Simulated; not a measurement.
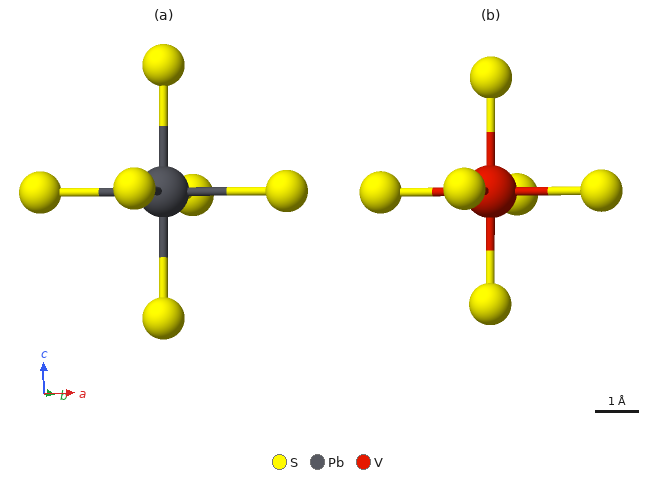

Left: perfect PbS. Right: the same region with one point defect, after relaxing the atoms in a supercell of 64 sites. Style: ball-and-stick. Shown: the atoms within 3.3 Å of one point, from a free direction.

All numbers below come from DFT, PBEsol, PAW, plane waves. (plane-wave cutoff 420 eV; k-point mesh 1 × 1 × 1; mesh shifted by (0.25, 0.25, 0.25); collinear spin) Fermi-Dirac smearing of 0.01 eV. The axes drawn are those of the host's conventional cell.

### What kind of defect was made?

A lead atom is replaced by vanadium.

The charge state of the cell is 0.

### What does the relaxation do around it?

In the host the Pb atom has 6 S at 2.95 Å; the V atom ends with 6 S at 2.62 to 2.66 Å. Of the host's atoms, a sulfur atom moves furthest from its site, by 0.33 Å. The cell's net moment is 3.00 μB.

Run time: the PBEsol relaxation behind this (64 atoms in its input) needed 15 s (wall time) on one NVIDIA GB300 GPU, with 8 threads of Arm Neoverse V2. The machine was shared with other jobs. The program was a development build.
